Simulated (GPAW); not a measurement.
## How the plane-wave cutoff moves the magnetism of free-standing square Fe monolayer, spacing 2.52 A

Aim: see how far moments and order energies of free-standing square Fe monolayer, spacing 2.52 A move with the plane-wave cutoff, and what each rung costs.

Program: GPAW 26.7.0. Level of theory: LDA; plane waves with GPAW's PAW setups, scalar-relativistic. Results are calculated unless marked as measured.

### 1. Set-up

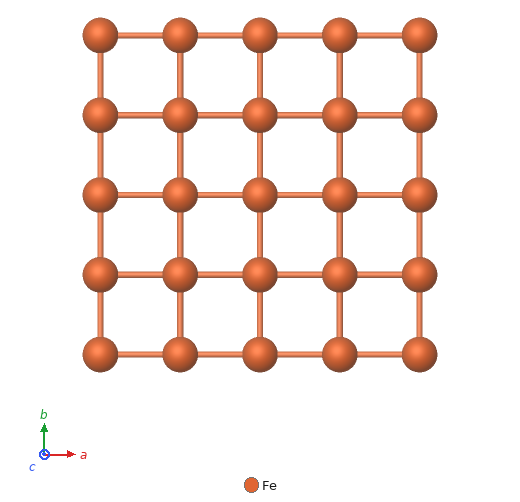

The cell as given, from above (iron orange). 4×4×1 cells are drawn. Some periodic images of atoms are drawn too.

The cell holds 1 atom: 1 Fe. Cell: a = 2.520 Å, b = 2.520 Å, c = 14.000 Å, α = 90.0°, β = 90.0°, γ = 90.0°. model lattice. Vacuum lies along c.

### 2. Rung 1 (250 eV), start ferro +

The ladder starts at a low cutoff and climbs, to see from where on the results stand still.

The input, order1.py:

```python
import json
import numpy as np
from ase import Atoms
from ase.parallel import paropen, parprint
from gpaw import GPAW

atoms = Atoms(['Fe'],
    cell=[[2.52, 0.0, 0.0],
         [0.0, 2.52, 0.0],
         [0.0, 0.0, 14.0]],
    scaled_positions=[[0.0, 0.0, 0.5]],
    pbc=True,
    magmoms=[2.8])
atoms.calc = GPAW(mode={'name': 'pw', 'ecut': 250},
    xc='LDA',
    kpts={'size': (10, 10, 1), 'gamma': True},
    occupations={'name': 'fermi-dirac', 'width': 0.05},
    convergence={'density': 1e-05, 'energy': 1e-05},
    maxiter=200,
    symmetry={'tolerance': 1e-4},
    txt='order1.txt')
e = atoms.get_potential_energy(force_consistent=True)
res = {'free_energy': e, 'energy_sigma0': atoms.get_potential_energy(), 'fermi_energy': atoms.calc.get_fermi_level()}
res['moments'] = atoms.get_magnetic_moments().tolist()
res['total'] = atoms.get_magnetic_moment()
parprint('site moments (muB):', np.round(res['moments'], 3))
parprint(f"total moment: {res['total']:.3f} muB")
parprint(f'free energy: {e:.6f} eV')
atoms.calc.write('order1.gpw')
with paropen('results.json', 'w') as f:
    json.dump(res, f)
```

On the command line:

```sh
OMP_NUM_THREADS=1 python3 order1.py > order1.log
```

Output:

```text
site moments (muB): [2.868]
total moment: 3.084 muB
free energy: -7.131893 eV

--- order1.txt ---
Input parameters:
  mode=PW(ecut=250),
  convergence={'density': 1e-05, 'energy': 1e-05},
  kpts=MonkhorstPack(size=(10, 10, 1), gamma=True),
  maxiter=200,
  occupations=Occupations(name='fermi-dirac', width=0.05),
  symmetry=Symmetry(tolerance=0.0001),
  xc=XC(name='LDA')

Diagonalizing LCAO Hamiltonian
Converting LCAO to pw mode
   .-----.
  /|     |
 * |     |
 | |     |
 | |     |
 | |     |
 | |     |
 | |     |
 | |     |
 | |     |
 Fe|     |
 | |     |
 | |     |
 | |     |
 | |     |
 | |     |
 | |     |
 | .-----.
 |/     /
 *-----*

Atoms  # Å, Bohr magnetons
|   | symbol |        x |        y |        z |    initial magnetic moments |
|---|--------|----------|----------|----------|-----------------------------|
| 0 |     Fe | 0.000000 | 0.000000 | 7.000000 | ( 0.0000,  0.0000,  2.8000) |

Unit cell  # Å
| periodic |        x |        y |         z |   lengths |    angles |
|----------|----------|----------|-----------|-----------|-----------|
|      yes | 2.520000 | 0.000000 |  0.000000 |  2.520000 | 90.000000 |
|      yes | 0.000000 | 2.520000 |  0.000000 |  2.520000 | 90.000000 |
|      yes | 0.000000 | 0.000000 | 14.000000 | 14.000000 | 90.000000 |

Number of symmetries: 16

BZ-sampling:
  Number of BZ points: 100
  Number of IBZ points: 21

  Monkhorst-Pack size: [10, 10, 1]
  Monkhorst-Pack shift: [0.05, 0.05, 0.0]

Plane wave coefficients: 833
Cutoff: 250.0 eV

Spin-components: 2 (collinear spins)
Bands:           9
Projectors:      6
Spin-degeneracy: 1
Datatype:        complex128

Parallelization:
  kpt:    1
  domain: 1
  band:   1

Density:
  Valence electrons: 8.0
  Components: 2
  Grid points: [10 10 54]
  Charge: 0.0  # |e|

Potential:
  Grid points: [10 10 54]

[... setups left out ...]
Reference energy: -34557.939371  # eV

eigensolver:
  PPCG
  Converge bands: occupied
  niter=2

density mixing:
  MSR1-Mixer
  Pratt-step length: 0.05
  Maximum mixing coefficient: 0.75
  Old densities: 10
  SVD Regularization: 0.005
  Good broyden scale: 1.0
  Trust region scale: 1.0
  Backstep threshold: 4.0
  History deletion threshold: 6.0
  Fourier metric: weight=20.0, sigma=0.015

occupation numbers:
  Fermi-Dirac:
    width: 0.0500  # eV

poisson solver:
  ecut: 2000.0  # eV

xc functional:
  name: None

convergence criteria:
- Maximum integral of absolute [dens]ity change: 1e-05 electrons / valence electron
- Maximum [total energy] change in last 3 cyles: 1e-05 eV / valence electron
- Maximum integral of absolute [eigenst]ate change: 4e-08 eV^2 / valence electron
maximum number of iterations: 200

SCF iterations
|iter     |      energy | eigst |  dens |  magmom |
|---------|-------------|-------|-------|---------|
|iter:   1|       0s |   -7.476523 | +0.02 |       |  +2.8044|
|iter:   2|       0s |   -7.347181 | -1.52 | -0.72 |  +2.8127|
|iter:   3|       1s |   -7.101556 | -1.21 | -0.78 |  +2.8965|
|iter:   4|       1s |   -7.112349 | -2.20 | -1.21 |  +2.9823|
|iter:   5|       2s |   -7.118472 | -2.67 | -1.52 |  +3.0244|
|iter:   6|       2s |   -7.120598 | -3.01 | -1.88 |  +3.0810|
|iter:   7|       2s |   -7.120781 | -3.85 | -2.53 |  +3.0768|
|iter:   8|       3s |   -7.120758 | -4.32 | -2.61 |  +3.0818|
|iter:   9|       3s |   -7.120771c| -4.99 | -3.32 |  +3.0829|
|iter:  10|       3s |   -7.120771c| -5.49 | -3.87 |  +3.0833|
|iter:  11|       4s |   -7.120773c| -6.00 | -4.16 |  +3.0835|
|iter:  12|       4s |   -7.120773c| -6.51 | -4.45 |  +3.0836|
|iter:  13|       5s |   -7.120773c| -6.86 | -5.12c|  +3.0836|
|iter:  14|       5s |   -7.120773c| -7.30 | -5.42c|  +3.0836|
|iter:  15|       5s |   -7.120773c| -7.65c| -5.73c|  +3.0836|

Converged in 15 steps
Energy contributions relative to reference atoms: (reference = -34557.939371)

Energy contributions:
  Kinetic:          10.168729
  Coulomb:          -8.664442
  Zero:              0.219522
  External:          0.000000
  Xc:               -8.833462
  Entropy:          -0.022240
  Spinorbit:         0.000000
  ----------------------------
  Free energy:      -7.131893
  Extrapolated:     -7.120773

dipole moment: (-6.138927, -6.138927, -0.000070)  # |e|*Ang

Total magnetic moment: (0.000000, 0.000000, 3.083628)

Local magnetic moments
|        x |        y |        z |
|----------|----------|----------|
| 0.000000 | 0.000000 | 2.867687 |  # Fe   0

Fermi level: -2.639
Eigenvalues  # (at kpt = [0.000, 0.000, 0.000])
| band index |      eig [eV] | occ [0-1] |      eig [eV] | occ [0-1] |
|------------|---------------|-----------|---------------|-----------|
|          0 |        -8.078 |     1.000 |        -7.292 |     1.000 |
|          1 |        -6.068 |     1.000 |        -3.916 |     1.000 |
|          2 |        -5.379 |     1.000 |        -2.899 |     0.994 |
|          3 |        -4.013 |     1.000 |        -2.029 |     0.000 |
|          4 |        -4.013 |     1.000 |        -1.225 |     0.000 |
|          5 |        -3.457 |     1.000 |        -1.225 |     0.000 |
|          6 |        -2.413 |     0.011 |        -0.454 |     0.000 |
|          7 |         1.463 |     0.000 |         1.584 |     0.000 |
|          8 |         2.583 |     0.000 |         2.644 |     0.000 |

No gap
No difference between direct/indirect transitions
```

Elapsed: 7.6 s, on 1 MPI rank of Intel Xeon Platinum 8488C (Sapphire Rapids), shared host; peak memory 0.14 GiB.

Spin moment in the augmentation sphere by atom:

```
atom  spin moment in the augmentation sphere (μB)
 Fe1                                         2.87
```

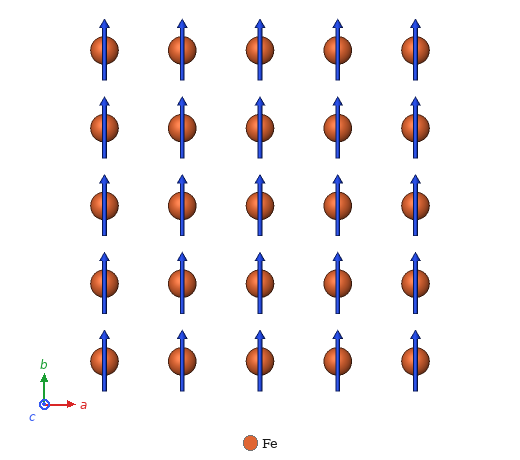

Spin moment in the augmentation sphere as arrows, the longest 2.87 μB. Up and down stand for the sign. Arrows give size and sign along the axis of quantisation, drawn up and down the page. 4×4×1 cells are drawn. Some periodic images of atoms are drawn too.

Read from the output:

```yaml
magnetization: 3.084 μB
final_state: ferromagnetic
```

After 15 cycles the largest moment stands at 2.87 μB.

### 3. Rung 1 (250 eV), start antiferro q=(0,1/2,0) +-

The second start gives the energy difference between the two end states, the quantity that is followed up the ladder. Its q is in fractions of the reciprocal vectors of the first run's cell.

order2.py is the script of step 2 with these lines changed:

```diff
@@ -6,12 +6,13 @@
 
-atoms = Atoms(['Fe'],
+atoms = Atoms(['Fe', 'Fe'],
     cell=[[2.52, 0.0, 0.0],
-         [0.0, 2.52, 0.0],
+         [0.0, 5.04, 0.0],
          [0.0, 0.0, 14.0]],
-    scaled_positions=[[0.0, 0.0, 0.5]],
+    scaled_positions=[[0.0, 0.0, 0.5],
+         [0.0, 0.5, 0.5]],
     pbc=True,
-    magmoms=[2.8])
+    magmoms=[2.8, -2.8])
 atoms.calc = GPAW(mode={'name': 'pw', 'ecut': 250},
     xc='LDA',
-    kpts={'size': (10, 10, 1), 'gamma': True},
+    kpts={'size': (10, 5, 1), 'gamma': True},
     occupations={'name': 'fermi-dirac', 'width': 0.05},
@@ -20,3 +21,3 @@
     symmetry={'tolerance': 1e-4},
-    txt='order1.txt')
+    txt='order2.txt')
 e = atoms.get_potential_energy(force_consistent=True)
@@ -28,3 +29,3 @@
 parprint(f'free energy: {e:.6f} eV')
-atoms.calc.write('order1.gpw')
+atoms.calc.write('order2.gpw')
 with paropen('results.json', 'w') as f:
```

On the command line:

```sh
OMP_NUM_THREADS=1 python3 order2.py > order2.log
```

Output:

```text
site moments (muB): [ 2.663 -2.663]
total moment: -0.000 muB
free energy: -13.901814 eV

--- order2.txt ---
Input parameters:
  mode=PW(ecut=250),
  convergence={'density': 1e-05, 'energy': 1e-05},
  kpts=MonkhorstPack(size=(10, 5, 1), gamma=True),
  maxiter=200,
  occupations=Occupations(name='fermi-dirac', width=0.05),
  symmetry=Symmetry(tolerance=0.0001),
  xc=XC(name='LDA')

Diagonalizing LCAO Hamiltonian
Converting LCAO to pw mode
    .-----.
   /|     |
  / |     |
 *  |     |
 |  |     |
 |  |     |
 |  |     |
 |  |     |
 |  |     |
 |  |     |
 | Fe     |
 Fe |     |
 |  |     |
 |  |     |
 |  |     |
 |  |     |
 |  |     |
 |  .-----.
 | /     /
 |/     /
 *-----*

Atoms  # Å, Bohr magnetons
|   | symbol |        x |        y |        z |    initial magnetic moments |
|---|--------|----------|----------|----------|-----------------------------|
| 0 |     Fe | 0.000000 | 0.000000 | 7.000000 | ( 0.0000,  0.0000,  2.8000) |
| 1 |     Fe | 0.000000 | 2.520000 | 7.000000 | ( 0.0000,  0.0000, -2.8000) |

Number of symmetries: 8

BZ-sampling:
  Number of BZ points: 50
  Number of IBZ points: 18

  Monkhorst-Pack size: [10, 5, 1]
  Monkhorst-Pack shift: [0.05, 0.0, 0.0]

Plane wave coefficients: 1635
Cutoff: 250.0 eV

Spin-components: 2 (collinear spins)
Bands:           14
Projectors:      12
Spin-degeneracy: 1
Datatype:        complex128

Parallelization:
  kpt:    1
  domain: 1
  band:   1

Density:
  Valence electrons: 16.0
  Components: 2
  Grid points: [10 20 54]
  Charge: 0.0  # |e|

Potential:
  Grid points: [10 20 54]

[... setups left out ...]
Reference energy: -69115.878741  # eV

[...]
|iter:  12|       8s |  -13.872308c| -6.27 | -3.75 |  -0.0000|
|iter:  13|       9s |  -13.872308c| -6.73 | -4.23 |  -0.0000|
|iter:  14|      10s |  -13.872309c| -7.18 | -4.50 |  -0.0000|
|iter:  15|      11s |  -13.872309c| -7.52c| -4.88 |  -0.0000|
|iter:  16|      11s |  -13.872309c| -7.77c| -5.26c|  -0.0000|

Converged in 16 steps
Energy contributions relative to reference atoms: (reference = -69115.878741)

Energy contributions:
  Kinetic:          15.733841
  Coulomb:         -13.541221
  Zero:              0.438882
  External:          0.000000
  Xc:              -16.474306
  Entropy:          -0.059010
  Spinorbit:         0.000000
  ----------------------------
  Free energy:     -13.901814
  Extrapolated:    -13.872309

dipole moment: (-12.303532, -12.303557, -0.000140)  # |e|*Ang

Total magnetic moment: (0.000000, 0.000000, -0.000003)

Local magnetic moments
|        x |        y |         z |
|----------|----------|-----------|
| 0.000000 | 0.000000 |  2.662749 |  # Fe   0
| 0.000000 | 0.000000 | -2.662752 |  # Fe   1

Fermi level: -2.575
Eigenvalues  # (at kpt = [0.000, 0.000, 0.000])
| band index |      eig [eV] | occ [0-1] |      eig [eV] | occ [0-1] |
|------------|---------------|-----------|---------------|-----------|
|          0 |        -7.833 |     1.000 |        -7.833 |     1.000 |
|          1 |        -6.026 |     1.000 |        -6.026 |     1.000 |
|          2 |        -5.403 |     1.000 |        -5.403 |     1.000 |
|          3 |        -5.266 |     1.000 |        -5.266 |     1.000 |
|          4 |        -4.212 |     1.000 |        -4.212 |     1.000 |
[...]
|         10 |        -1.775 |     0.000 |        -1.775 |     0.000 |
|         11 |        -1.404 |     0.000 |        -1.404 |     0.000 |
|         12 |        -1.303 |     0.000 |        -1.303 |     0.000 |
|         13 |         1.573 |     0.000 |         1.567 |     0.000 |

No gap
No difference between direct/indirect transitions
```

Run time: 15 s. Hardware: 1 MPI rank; peak memory 0.16 GiB.

Spin moment in the augmentation sphere by atom:

```
atom  spin moment in the augmentation sphere (μB)
 Fe1                                         2.66
 Fe2                                        -2.66
```

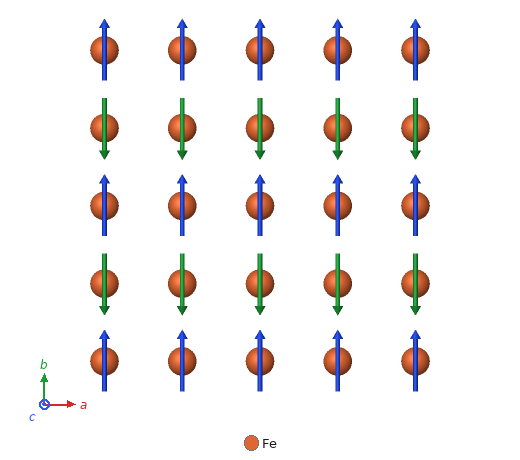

Spin moment in the augmentation sphere as arrows, the longest 2.66 μB. Up and down stand for the sign. Arrows give size and sign along the axis of quantisation, drawn up and down the page. The two directions have two colours. 4×2×1 cells are drawn. Some periodic images of atoms are drawn too.

This step gave:

```yaml
magnetization: 0 μB
final_state: antiferromagnetic
```

This start lies +181.0 meV a seeded atom from the first; its largest moment is 2.66 μB.

### 4. Rung 2 (325 eV), start ferro +

order1.py is the script of step 2 with these lines changed:

```diff
@@ -13,3 +13,3 @@
     magmoms=[2.8])
-atoms.calc = GPAW(mode={'name': 'pw', 'ecut': 250},
+atoms.calc = GPAW(mode={'name': 'pw', 'ecut': 325},
     xc='LDA',
```

On the command line:

```sh
OMP_NUM_THREADS=1 python3 order1.py > order1.log
```

Output:

```text
site moments (muB): [2.87]
total moment: 3.085 muB
free energy: -7.192614 eV

--- order1.txt ---
Input parameters:
  mode=PW(ecut=325),
  convergence={'density': 1e-05, 'energy': 1e-05},
  kpts=MonkhorstPack(size=(10, 10, 1), gamma=True),
  maxiter=200,
  occupations=Occupations(name='fermi-dirac', width=0.05),
  symmetry=Symmetry(tolerance=0.0001),
  xc=XC(name='LDA')

Diagonalizing LCAO Hamiltonian
[...]
|          3 |        -4.016 |     1.000 |        -2.033 |     0.000 |
|          4 |        -4.016 |     1.000 |        -1.226 |     0.000 |
|          5 |        -3.464 |     1.000 |        -1.226 |     0.000 |
|          6 |        -2.416 |     0.011 |        -0.460 |     0.000 |
|          7 |         1.481 |     0.000 |         1.603 |     0.000 |
|          8 |         2.598 |     0.000 |         2.655 |     0.000 |

No gap
No difference between direct/indirect transitions


[key lines of the parts left out:]
Free energy:      -7.192614
Converged in 19 steps
dipole moment: (-6.140547, -6.140547, -0.000070)  # |e|*Ang
Fermi level: -2.641
```

Wall time 11 s (1 MPI rank); peak memory 0.15 GiB.

Numbers from this step:

| Item | Value |
| --- | --- |
| magnetization | 3.085 μB |
| final state | ferromagnetic |
| largest moment | 2.870 μB |

The largest moment is that of rung 1, at 1.5 times its CPU time.

### 5. Rung 2 (325 eV), start antiferro q=(0,1/2,0) +-

order2.py is the script of step 3 with these lines changed:

```diff
@@ -14,3 +14,3 @@
     magmoms=[2.8, -2.8])
-atoms.calc = GPAW(mode={'name': 'pw', 'ecut': 250},
+atoms.calc = GPAW(mode={'name': 'pw', 'ecut': 325},
     xc='LDA',
```

On the command line:

```sh
OMP_NUM_THREADS=1 python3 order2.py > order2.log
```

Output:

```text
site moments (muB): [ 2.664 -2.664]
total moment: 0.000 muB
free energy: -14.022937 eV

--- order2.txt ---
Input parameters:
  mode=PW(ecut=325),
  convergence={'density': 1e-05, 'energy': 1e-05},
  kpts=MonkhorstPack(size=(10, 5, 1), gamma=True),
  maxiter=200,
  occupations=Occupations(name='fermi-dirac', width=0.05),
  symmetry=Symmetry(tolerance=0.0001),
  xc=XC(name='LDA')

Diagonalizing LCAO Hamiltonian
[...]
|          3 |        -5.270 |     1.000 |        -5.270 |     1.000 |
|          4 |        -4.214 |     1.000 |        -4.213 |     1.000 |
[...]
|         10 |        -1.781 |     0.000 |        -1.781 |     0.000 |
|         11 |        -1.408 |     0.000 |        -1.408 |     0.000 |
|         12 |        -1.306 |     0.000 |        -1.307 |     0.000 |
|         13 |         1.689 |     0.000 |         1.649 |     0.000 |

No gap
No difference between direct/indirect transitions


[key lines of the parts left out:]
Free energy:     -14.022937
Converged in 22 steps
dipole moment: (-12.306855, -12.306886, -0.000140)  # |e|*Ang
Fermi level: -2.577
```

Elapsed: 28 s, on 1 MPI rank; peak memory 0.18 GiB.

This step gave:

```
magnetization  : 0 μB
final state    : antiferromagnetic
largest moment : 2.664 μB
```

This start lies +181.1 meV a seeded atom from the first, a change of +0.2 meV since rung 1; its largest moment is 2.66 μB.

### 6. Rung 3 (400 eV), start ferro +

order1.py is the script of step 4 with these lines changed:

```diff
@@ -13,3 +13,3 @@
     magmoms=[2.8])
-atoms.calc = GPAW(mode={'name': 'pw', 'ecut': 325},
+atoms.calc = GPAW(mode={'name': 'pw', 'ecut': 400},
     xc='LDA',
```

On the command line:

```sh
OMP_NUM_THREADS=1 python3 order1.py > order1.log
```

Output:

```text
site moments (muB): [2.876]
total moment: 3.081 muB
free energy: -7.330215 eV

--- order1.txt ---
Input parameters:
  mode=PW(ecut=400),
  convergence={'density': 1e-05, 'energy': 1e-05},
  kpts=MonkhorstPack(size=(10, 10, 1), gamma=True),
  maxiter=200,
  occupations=Occupations(name='fermi-dirac', width=0.05),
  symmetry=Symmetry(tolerance=0.0001),
  xc=XC(name='LDA')

Diagonalizing LCAO Hamiltonian
[...]
|          3 |        -4.019 |     1.000 |        -2.032 |     0.000 |
|          4 |        -4.019 |     1.000 |        -1.232 |     0.000 |
|          5 |        -3.463 |     1.000 |        -1.232 |     0.000 |
|          6 |        -2.409 |     0.010 |        -0.463 |     0.000 |
|          7 |         1.486 |     0.000 |         1.611 |     0.000 |
|          8 |         2.592 |     0.000 |         2.647 |     0.000 |

No gap
No difference between direct/indirect transitions


[key lines of the parts left out:]
Free energy:      -7.330215
Converged in 18 steps
dipole moment: (-6.140981, -6.140981, -0.000070)  # |e|*Ang
Fermi level: -2.639
```

The job ended after 12 s (1 MPI rank; peak memory 0.16 GiB).

This step gave:

| Quantity | Value |
| --- | --- |
| magnetization | 3.081 μB |
| final state | ferromagnetic |
| largest moment | 2.876 μB |

The largest moment moves by +0.01 μB from rung 2, at 1.1 times its CPU time.

### 7. Rung 3 (400 eV), start antiferro q=(0,1/2,0) +-

order2.py is the script of step 5 with these lines changed:

```diff
@@ -14,3 +14,3 @@
     magmoms=[2.8, -2.8])
-atoms.calc = GPAW(mode={'name': 'pw', 'ecut': 325},
+atoms.calc = GPAW(mode={'name': 'pw', 'ecut': 400},
     xc='LDA',
```

On the command line:

```sh
OMP_NUM_THREADS=1 python3 order2.py > order2.log
```

Output:

```text
site moments (muB): [ 2.671 -2.671]
total moment: 0.000 muB
free energy: -14.295736 eV

--- order2.txt ---
Input parameters:
  mode=PW(ecut=400),
  convergence={'density': 1e-05, 'energy': 1e-05},
  kpts=MonkhorstPack(size=(10, 5, 1), gamma=True),
  maxiter=200,
  occupations=Occupations(name='fermi-dirac', width=0.05),
  symmetry=Symmetry(tolerance=0.0001),
  xc=XC(name='LDA')

Diagonalizing LCAO Hamiltonian
[...]
|          3 |        -5.264 |     1.000 |        -5.264 |     1.000 |
|          4 |        -4.198 |     1.000 |        -4.198 |     1.000 |
[...]
|         10 |        -1.768 |     0.000 |        -1.768 |     0.000 |
|         11 |        -1.411 |     0.000 |        -1.411 |     0.000 |
|         12 |        -1.307 |     0.000 |        -1.307 |     0.000 |
|         13 |         1.646 |     0.000 |         1.664 |     0.000 |

No gap
No difference between direct/indirect transitions


[key lines of the parts left out:]
Free energy:     -14.295736
Converged in 20 steps
dipole moment: (-12.307451, -12.307476, -0.000140)  # |e|*Ang
Fermi level: -2.574
```

Wall time 31 s (1 MPI rank); peak memory 0.2 GiB.

This step gave:

```yaml
magnetization: 0 μB
final_state: antiferromagnetic
largest_moment: 2.671 μB
```

This start lies +182.3 meV a seeded atom from the first, a change of +1.2 meV since rung 2; its largest moment is 2.67 μB.

(Continued in part 2 of 2.)

[Logs and program files are shortened in this print: banners, set-up blocks, solver, clock and traceback lines can be left out without a mark of their own.]

[Logs are printed without paths, hosts, clocks, repeated set-up lines and the standing remarks that a program may print on its own settings, such as how far it seeks lower states.]

[Hosts, paths, dates, database ids (printed as entryN), source tags and the programs' standing remarks are cut or masked in the printed files.]

[Where a cell is said to come from a database of computed structures, the database is the Materials Project.]
